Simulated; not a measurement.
Single-point calculation, with input and output: InCl$_{2}$

- system: InCl$_{2}$, multiplicity 2
- method: PBE0/def2-SVP, UKS, dispersion D4, core potentials def2-SVP

The geometry was optimised with B3LYP/def2-SVP.

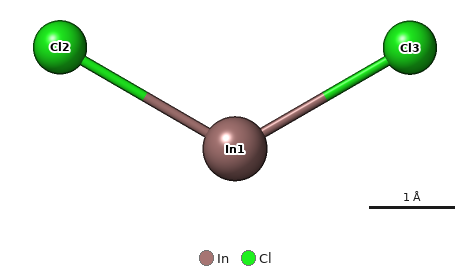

The structure (ball-and-stick view, seen on its broad side; atoms are numbered from 1 in the order of the input). Sticks mark near contacts.

Input:
```yaml
crystal:
  periodic: [false, false, false]
  atoms:
    - symbol: In
      position_ang: [-0.089740, -0.383852, -0.098596]
    - symbol: Cl
      position_ang: [1.794217, -1.333040, 1.065805]
    - symbol: Cl
      position_ang: [-1.650378, -1.838209, -1.218709]
basis:
  gaussian: {orbitals: def2-SVP}
magnetization: {spin_polarized: true, initial_magnetization: 1}
hamiltonian: {xc: pbe0, dispersion: d4}
```

Run on 1 thread of Arm Neoverse V1, 24 GiB of memory available, shared host.

Launched with:
```bash
dft run run.yaml --threads 1 --pin off --max-ram 3480MiB --events-out events.jsonl --progress --plain --runs-dir runs
```

Log:
```
Functional definition: PBE0
  name "PBE0"
  parameter a = 0.25
  parameter kappa = 0.804
  parameter beta = 0.06672455060314922
  exchange = (1 - a)*pbe_x(kappa = kappa, mu = beta*pi^2/3) + a*exact_x
  correlation = pbe_c(beta = beta)
655 factors; integrals over basis functions are off by at most 2.9e-4 eV
mean field evaluation 1: about -30203.7716 eV, gradient 1.4e1 eV
mean field evaluation 2: about -30202.1915 eV, gradient 2.2e1 eV
mean field evaluation 4: about -30205.2351 eV, gradient 4.6e-1 eV
mean field evaluation 8: about -30205.2697 eV, gradient 7.0e-3 eV
mean field evaluation 16: about -30205.2697 eV, gradient 1.7e-5 eV
mean field -30205.26969450 eV, -1110.0231874057 hartree, gradient 1.7e-5 eV, S^2 0.754324; 0 other end points of the search recorded, 0 dependent functions left out
reference -30205.26972240 eV, -1110.0231884310 hartree; 28, 27 occupied and 34, 35 virtual orbitals, 655 factors
Total energy: -30205.34202465 eV, -1110.0258454896 hartree
```

Summary:

```tsv
quantity	value
outcome	converged
total energy	−1110.025845 hartree
SCF energy	−1110.023188 hartree
dispersion energy	−0.002657 hartree
basis functions	62
⟨S²⟩	0.754
SCF solution under orbital rotations	stable
wall time	3.9 s
peak memory	0.16 GiB
```
